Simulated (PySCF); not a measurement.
# C4H6GeO: one change and its effect

System: C4H6GeO, SMILES [GeH3][c]1ccco1.
Method of the first run: GIAO PBE0/6-31G NMR shielding, non-relativistic, gas phase (PySCF 2.14.0).

The geometry comes from this level: PBE0-D3(BJ)/def2-SVP. Text and figures count atoms from 1; the logs count them from 0 in places.

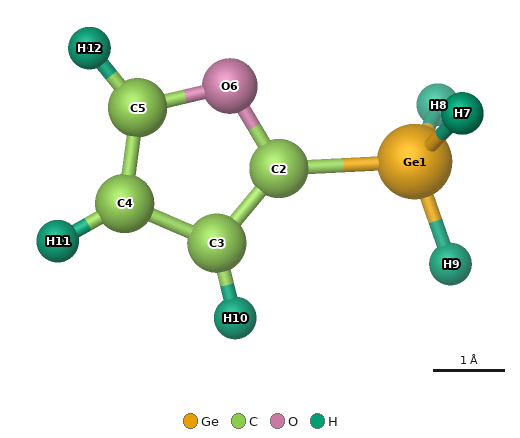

Figure 1. The structure (ball-and-stick view, seen on its broad side; atoms are numbered from 1 in the order of the input). Sticks mark near contacts. Bond lengths as drawn: C–C 1.36 to 1.43 Å, C–Ge 1.93 Å, C–H 1.09 Å, C–O 1.34 to 1.36 Å and Ge–H 1.54 Å.

### Input, the first run
```
{"job": {"kind": "nmr", "xc": "PBE0", "basis": "6-31G", "pop": true}, "charge": 0, "multiplicity": 1}
Ge     2.110099     0.067059    -0.084399
C      0.187602     0.021707     0.106266
C     -0.640465     0.133122     1.192383
C     -1.977129     0.015353     0.702950
C     -1.861655    -0.155344    -0.644610
O     -0.567687    -0.153575    -1.011479
H      2.531449     1.231703    -0.997131
H      2.620162    -1.251393    -0.690973
H      2.695210     0.262162     1.323123
H     -0.326906     0.281526     2.223960
H     -2.901026     0.053303     1.275956
H     -2.587934    -0.286649    -1.443097
```

The first line tells a small driver script what to run in PySCF; the rest is the geometry in Å.

Hardware: 1 CPU thread, shared host.

### Output (the first run)
```
coarse grid: 48152 points
cycle   1  E = -2307.2290945951  dE =  4.371e-01  |g| = 3.798e-01  |ddm| = 3.494e+00
cycle   2  E = -2307.2108727874  dE =  1.822e-02  |g| = 5.119e-01  |ddm| = 7.860e-01
cycle   3  E = -2307.2632858690  dE = -5.241e-02  |g| = 6.515e-02  |ddm| = 4.050e-01
cycle   4  E = -2307.2638922006  dE = -6.063e-04  |g| = 3.868e-02  |ddm| = 9.566e-02
cycle   5  E = -2307.2642366699  dE = -3.445e-04  |g| = 1.138e-02  |ddm| = 5.002e-02
cycle   6  E = -2307.2642733512  dE = -3.668e-05  |g| = 9.465e-04  |ddm| = 1.345e-02
cycle   7  E = -2307.2642735292  dE = -1.780e-07  |g| = 4.334e-04  |ddm| = 1.347e-03
final grid: 101312 points
cycle   8  E = -2307.2642753126  dE =  1.724e-08  |g| = 5.191e-04  |ddm| = 9.837e-04
cycle   9  E = -2307.2642752329  dE =  7.966e-08  |g| = 7.372e-04  |ddm| = 1.181e-03
cycle  10  E = -2307.2642753613  dE = -1.285e-07  |g| = 1.098e-04  |ddm| = 8.137e-04
cycle  11  E = -2307.2642753638  dE = -2.425e-09  |g| = 1.272e-05  |ddm| = 1.021e-04
cycle  12  E = -2307.2642753638  dE = -5.275e-11  |g| = 2.469e-06  |ddm| = 1.265e-05
converged SCF energy = -2307.2642753638

GIAO shielding tensors (ppm)
atom      isotropic    diamagn.    paramagn.     s11        s22        s33       span
  0 Ge    1873.940    2747.873    -873.933   1818.631   1882.044   1921.145    102.514
  1 C       54.686     256.340    -201.655     -6.781     53.320    117.517    124.298
  2 C       78.612     261.869    -183.257     -8.766     81.560    163.043    171.810
  3 C       90.981     261.935    -170.954     16.195     82.666    174.082    157.886
  4 C       56.088     259.595    -203.506    -12.718     56.679    124.304    137.022
  5 O       32.377     404.513    -372.136   -103.577    -50.212    250.919    354.496
  6 H       27.854      28.901      -1.047     21.564     23.313     38.687     17.123
  7 H       27.857      28.908      -1.051     21.556     23.331     38.685     17.129
  8 H       28.089      29.096      -1.007     21.370     24.364     38.533     17.164
  9 H       25.876      30.698      -4.822     23.286     25.488     28.854      5.568
 10 H       26.211      28.333      -2.123     24.486     26.225     27.921      3.436
 11 H       24.911      29.263      -4.353     22.828     24.978     26.925      4.097
```

For the second run the input was changed thus:
```diff
-"basis": "6-31G"
+"basis": "STO-3G"
```

What does this change do to the results?

The total energy of the second run is 16518.5 kcal/mol higher, which measures the change of settings and not a stability. The HOMO goes from −6.64 to −4.37 eV. The LUMO goes from 0.19 to 3.48 eV. The dipole moment goes from 1.13 to 0.48 D. Of all shieldings, the largest change is that of Ge1, by +308.3 ppm. The number of SCF iterations is the same. The basis functions go from 84 to 49.

### Output (the second run)
```
coarse grid: 48152 points
cycle   1  E = -2280.8104846462  dE = -1.195e+00  |g| = 5.564e-01  |ddm| = 4.714e+00
cycle   2  E = -2280.7767309885  dE =  3.375e-02  |g| = 7.059e-01  |ddm| = 1.947e+00
cycle   3  E = -2280.9374018503  dE = -1.607e-01  |g| = 9.618e-02  |ddm| = 1.046e+00
cycle   4  E = -2280.9395665354  dE = -2.165e-03  |g| = 5.277e-02  |ddm| = 1.923e-01
cycle   5  E = -2280.9403968832  dE = -8.303e-04  |g| = 1.342e-02  |ddm| = 7.767e-02
cycle   6  E = -2280.9404546518  dE = -5.777e-05  |g| = 2.361e-03  |ddm| = 2.051e-02
cycle   7  E = -2280.9404563134  dE = -1.662e-06  |g| = 1.117e-03  |ddm| = 4.638e-03
final grid: 101312 points
cycle   8  E = -2280.9404385559  dE =  3.715e-07  |g| = 1.548e-03  |ddm| = 3.212e-03
cycle   9  E = -2280.9404376342  dE =  9.217e-07  |g| = 2.327e-03  |ddm| = 4.828e-03
cycle  10  E = -2280.9404392823  dE = -1.648e-06  |g| = 9.399e-05  |ddm| = 2.936e-03
cycle  11  E = -2280.9404392851  dE = -2.802e-09  |g| = 1.012e-05  |ddm| = 1.309e-04
cycle  12  E = -2280.9404392852  dE = -3.092e-11  |g| = 2.769e-06  |ddm| = 1.392e-05
converged SCF energy = -2280.9404392852

GIAO shielding tensors (ppm)
atom      isotropic    diamagn.    paramagn.     s11        s22        s33       span
  0 Ge    2182.199    2729.496    -547.296   2144.928   2174.383   2227.287     82.360
  1 C      115.234     257.820    -142.586     66.112    115.388    164.201     98.090
  2 C      126.639     258.519    -131.880     51.522    129.725    198.669    147.146
  3 C      133.948     259.318    -125.370     71.699    123.312    206.835    135.136
  4 C      112.011     259.646    -147.635     52.324    116.716    166.994    114.670
  5 O      148.885     378.639    -229.754     -7.773    119.465    334.962    342.735
  6 H       30.340      30.758      -0.418     24.253     25.628     41.138     16.885
  7 H       30.339      30.763      -0.423     24.231     25.648     41.138     16.907
  8 H       30.121      30.973      -0.852     23.391     26.311     40.662     17.271
  9 H       26.680      32.399      -5.719     23.486     26.266     30.287      6.801
 10 H       26.856      30.237      -3.382     24.373     26.411     29.783      5.409
 11 H       25.787      30.405      -4.618     23.704     25.911     27.747      4.043
```

### The two runs side by side

| quantity | the first run | the second run |
| --- | --- | --- |
| outcome | converged | converged |
| total energy (hartree) | −2307.264275 | −2280.940439 |
| HOMO (eV) | −6.64 | −4.37 |
| LUMO (eV) | 0.19 | 3.48 |
| dipole moment (D) | 1.13 | 0.48 |
| shielding of Ge1 (ppm) | 1873.9 | 2182.2 |
| shielding of C2 (ppm) | 54.7 | 115.2 |
| shielding of C3 (ppm) | 78.6 | 126.6 |
| shielding of C4 (ppm) | 91.0 | 133.9 |
| shielding of C5 (ppm) | 56.1 | 112.0 |
| shielding of O6 (ppm) | 32.4 | 148.9 |
| shielding of H7 (ppm) | 27.9 | 30.3 |
| SCF iterations | 12 | 12 |
| basis functions | 84 | 49 |
| wall time (shared host) | 8.4 s | 4.4 s |

For both runs: Spin–orbit coupling is left out, which matters for the heavy atoms.
